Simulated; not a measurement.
# ScCl₃ monolayer: electron bands

ScCl₃ monolayer; a = 6.370 Å in the plane. The bands below were taken from a PBE calculation by the program (a plane-wave cutoff of 420 eV and 12 × 12 × 1 k-points). Zero is the top of the valence band.

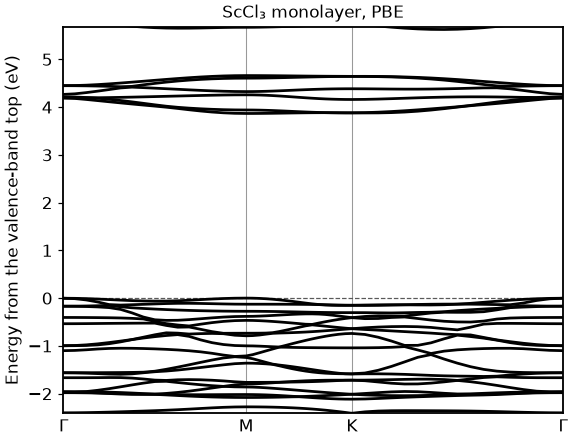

## Read from the plot

1. Where on the path does the valence band peak?
2. Where is the bottom of the conduction band?
3. Is the gap on this path direct, and how large is it?

## Answers

1. At M.
2. At M.
3. Direct, 3.87 eV.

Gaps from PBE tend to fall short of measured ones, often by a third or more.

Cost of the run (SCF, bands and DOS, PBE-D3(BJ), ScCl3, 8 atoms, k-mesh 12×12×1, cutoff 420 eV): 47 s of wall time on 2 threads of Arm Neoverse V2, shared host.
